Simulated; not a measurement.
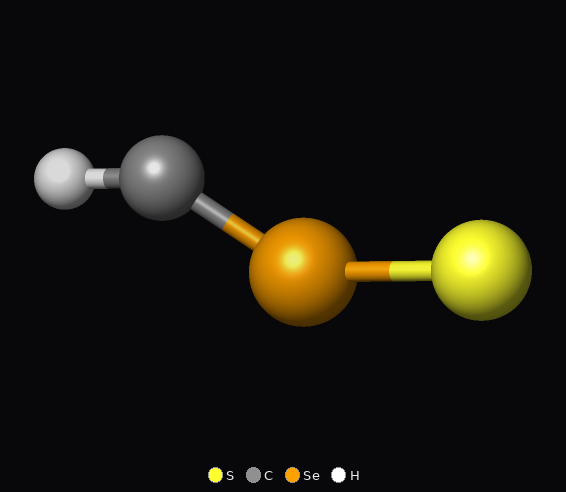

The species has charge +1 and is a spin singlet. Computed geometry: PBE0-D4/def2-TZVP optimisation. No frequency run is at hand to confirm it as a minimum. Level of theory: RKS PBE0-D4/def2-TZVPP.

> Estimate the HOMO energy (Kohn–Sham orbital).

−13.81 eV.

> Estimate the LUMO energy (Kohn–Sham orbital).

−10.88 eV.

A run of the PBE0-D4/def2-TZVPP calculation behind this (4 atoms in its input) took 1.4 s of wall time on 2 threads of Arm Neoverse V2. The host was shared, and the program was a development build.
